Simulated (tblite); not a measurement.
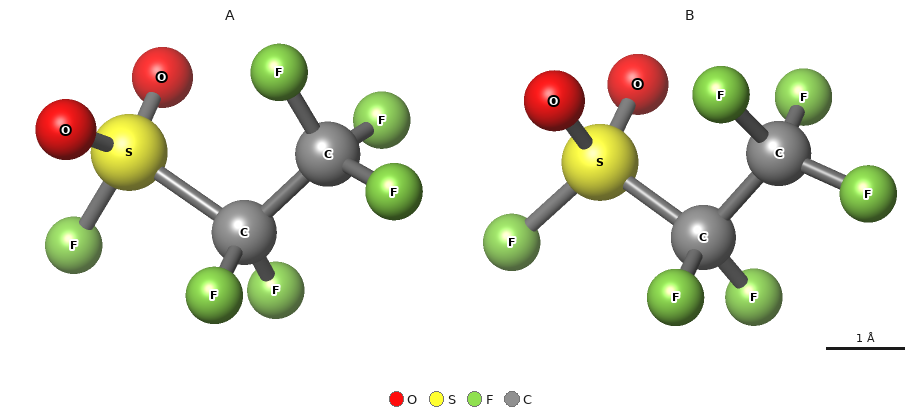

Two geometries of C$_{2}$SO$_{2}$F$_{6}$, drawn at one scale. One is the start of a relaxation, the other its converged end. A ball-and-stick model, seen at a tilt.

The calculation used GFN2-xTB geometry optimisation, gas phase in tblite. 

Which geometry has the lower energy?

Structure A is the relaxed one. The energy falls by 170.4 kJ/mol in 91 geometry steps. An F atom moves most after the best rigid fit: 0.57 Å. By element the largest moves are F 0.57 Å, O 0.53 Å, S 0.23 Å, C 0.14 Å. Among the contacts that change: O–S 1.518 → 1.404 Å, C–S 1.779 → 1.875 Å, C–F 1.392 → 1.324 Å, F–S 1.672 → 1.611 Å. Bond angles that change, for instance: O–S–O 106.9° → 123.7°, F–S–C 109.3° → 95.0°, C–C–F 104.4° → 110.7°. Groups turn about C–C by about 25°. Cost: 0.5 s on 1 thread of Arm Neoverse V2, on a shared host.
